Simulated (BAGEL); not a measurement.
# HF/3-21G (density fitting with qzvpp-jkfit) run of CH2BrN (SMILES [H]/N=C/Br)

What is the vertical singlet–triplet gap of CH2BrN at HF/3-21G (density fitting with qzvpp-jkfit)? 

The calculation is run with BAGEL 1.2.2.

6 further runs of the same task are left out: 3 that didn't finish, 3 set aside as unsound or not needed. Runs told in other sessions of the task aren't counted.

## 1. The molecule

CH2BrN: 5 atoms, total charge 0, spin state singlet. SMILES: `[H]/N=C/Br`. The coordinates come from a PBE0-D4/def2-TZVP relaxation.

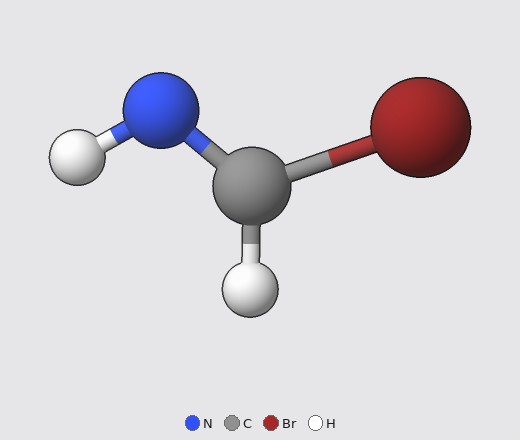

The structure, seen from a chosen angle (nitrogen blue, carbon grey, bromine red, hydrogen white).

## 2. The energy at HF/3-21G (density fitting with qzvpp-jkfit)

input.json reads:

```json
{ "bagel": [

{
  "title": "molecule",
  "basis": "3-21g",
  "df_basis": "qzvpp-jkfit",
  "angstrom": "true",
  "geometry": [
    { "atom": "N", "xyz": [      -0.868900,      -0.440900,       0.229800 ] },
    { "atom": "C", "xyz": [       0.237100,       0.068700,      -0.028700 ] },
    { "atom": "Br", "xyz": [       1.728200,      -0.210000,       1.110000 ] },
    { "atom": "H", "xyz": [      -1.558600,      -0.193300,      -0.479500 ] },
    { "atom": "H", "xyz": [       0.512000,       0.701900,      -0.872800 ] }
  ]
},

{ "title": "hf" },

{ "title": "print", "file": "orbitals.molden", "orbitals": "true" }

]}
```

Launch:

```sh
$ BAGEL_NUM_THREADS=1 BAGEL input.json > input.out
```

Output:

```text
* using 1 threads per process

  ===============================================================
  ===============================================================

  *** Geometry ***

  { "atom" : "N", "xyz" : [     -1.641983,     -0.833180,      0.434259 ] },
  { "atom" : "C", "xyz" : [      0.448054,      0.129824,     -0.054235 ] },
  { "atom" : "Br", "xyz" : [      3.265825,     -0.396842,      2.097596 ] },
  { "atom" : "H", "xyz" : [     -2.945327,     -0.365284,     -0.906124 ] },
  { "atom" : "H", "xyz" : [      0.967540,      1.326399,     -1.649353 ] },

  Number of auxiliary basis functions:      454

  Since a DF basis is specified, we compute 2- and 3-index integrals:
    o Being stored without compression. Storage requirement is 0.007 GB

  Number of basis functions:       44
  Number of electrons      :       50

    * METHOD: MOLECULE                             0.12

  *** RHF ***

  === Nuclear Repulsion ===
   146.2727738436

      * DIIS with orbital gradients will be used.

  === RHF iteration (3-21g) ===
      0      -2652.85796246          0.02457726           0.03
      1      -2652.91904190          0.01803844           0.03
      2      -2652.96168475          0.00180095           0.03
      3      -2652.96337977          0.00063881           0.03
      4      -2652.96362580          0.00021662           0.03
      5      -2652.96365541          0.00004877           0.02
      6      -2652.96365633          0.00001416           0.03
      7      -2652.96365641          0.00000528           0.02
      8      -2652.96365642          0.00000190           0.02
      9      -2652.96365642          0.00000070           0.03
     10      -2652.96365642          0.00000022           0.03
     11      -2652.96365642          0.00000007           0.02
     12      -2652.96365642          0.00000002           0.03
     13      -2652.96365642          0.00000001           0.03
    * SCF iteration converged.

    * Permanent dipole moment:
           (    0.217989,    -0.601618,     1.030008) a.u.

    * METHOD: HF                                   0.46

    * METHOD: PRINT                                0.01

  ===============================================================
```

Run time: 0.76 s. Hardware: 1 thread of AMD EPYC 9B14 (Zen 4), shared host.

## 3. The triplet, same level

input.json reads:

```json
{ "bagel" : [

{
  "title" : "molecule",
  "basis" : "3-21g",
  "df_basis" : "qzvpp-jkfit",
  "angstrom" : "true",
  "geometry" : [
    { "atom" : "N", "xyz" : [   -0.868900,   -0.440900,    0.229800 ] },
    { "atom" : "C", "xyz" : [    0.237100,    0.068700,   -0.028700 ] },
    { "atom" : "Br", "xyz" : [    1.728200,   -0.210000,    1.110000 ] },
    { "atom" : "H", "xyz" : [   -1.558600,   -0.193300,   -0.479500 ] },
    { "atom" : "H", "xyz" : [    0.512000,    0.701900,   -0.872800 ] }
  ]
},
{
  "title" : "uhf",
  "nopen" : 2
},
{
  "title" : "print",
  "file" : "orbitals.molden",
  "orbitals" : "true"
}

]}
```

Launch:

```sh
$ BAGEL_NUM_THREADS=1 BAGEL input.json > input.out
```

Output:

```text
* using 1 threads per process

  ===============================================================
  ===============================================================

  *** Geometry ***

  { "atom" : "N", "xyz" : [     -1.641983,     -0.833180,      0.434259 ] },
  { "atom" : "C", "xyz" : [      0.448054,      0.129824,     -0.054235 ] },
  { "atom" : "Br", "xyz" : [      3.265825,     -0.396842,      2.097596 ] },
  { "atom" : "H", "xyz" : [     -2.945327,     -0.365284,     -0.906124 ] },
  { "atom" : "H", "xyz" : [      0.967540,      1.326399,     -1.649353 ] },

  Number of auxiliary basis functions:      454

  Since a DF basis is specified, we compute 2- and 3-index integrals:
    o Being stored without compression. Storage requirement is 0.007 GB

  Number of basis functions:       44
  Number of electrons      :       50

    * METHOD: MOLECULE                             0.12

  *** Open-shell HF ***

  === Nuclear Repulsion ===
   146.2727738436

      * DIIS with orbital gradients will be used.

  === UHF iteration (3-21g) ===
      0      -2652.68179692          0.03947236           0.05
      1      -2652.76487901          0.02676123           0.05
      2      -2652.80067509          0.01471326           0.05
      3      -2652.81534716          0.00439227           0.05
      4      -2652.82343631          0.00153355           0.05
      5      -2652.82404794          0.00063580           0.05
      6      -2652.82431640          0.00027125           0.05
      7      -2652.82436228          0.00014153           0.05
      8      -2652.82439567          0.00007236           0.05
      9      -2652.82440388          0.00002915           0.05
     10      -2652.82440521          0.00001101           0.05
     11      -2652.82440539          0.00000422           0.05
     12      -2652.82440542          0.00000156           0.05
     13      -2652.82440543          0.00000058           0.05
     14      -2652.82440543          0.00000032           0.05
     15      -2652.82440543          0.00000011           0.05
     16      -2652.82440543          0.00000006           0.05
     17      -2652.82440543          0.00000004           0.05
     18      -2652.82440543          0.00000003           0.05
     19      -2652.82440543          0.00000002           0.05
     20      -2652.82440543          0.00000001           0.05
     21      -2652.82440543          0.00000001           0.05
     22      -2652.82440543          0.00000001           0.05
     23      -2652.82440543          0.00000001           0.05
    * SCF iteration converged.

    * S^2 (UHF) is 2.0124

    * Permanent dipole moment:
           (    0.839816,    -0.209217,     0.721511) a.u.

    * METHOD: UHF                                  1.25

    * METHOD: PRINT                                0.01

  ===============================================================
```

Run time: 1.6 s. Hardware: 1 thread of AMD EPYC 9B14 (Zen 4), shared host.

## 4. Summary of results

Level: HF/3-21G (density fitting with qzvpp-jkfit).

| quantity | value |
| --- | --- |
| singlet: total energy | -2652.96366 Eh |
| singlet: dipole moment | 3.08 D |
| singlet: HOMO energy | -10.69 eV |
| singlet: LUMO energy | 4.17 eV |
| singlet: HOMO–LUMO gap | 14.86 eV |
| triplet: total energy | -2652.82441 Eh |
| triplet: dipole moment | 2.86 D |
| triplet: ⟨S²⟩ | 2.012 |
| vertical energy of the triplet above the singlet | 3.789 eV |

**Reading.** At this shape the triplet lies 3.79 eV (366 kJ/mol) above the singlet.
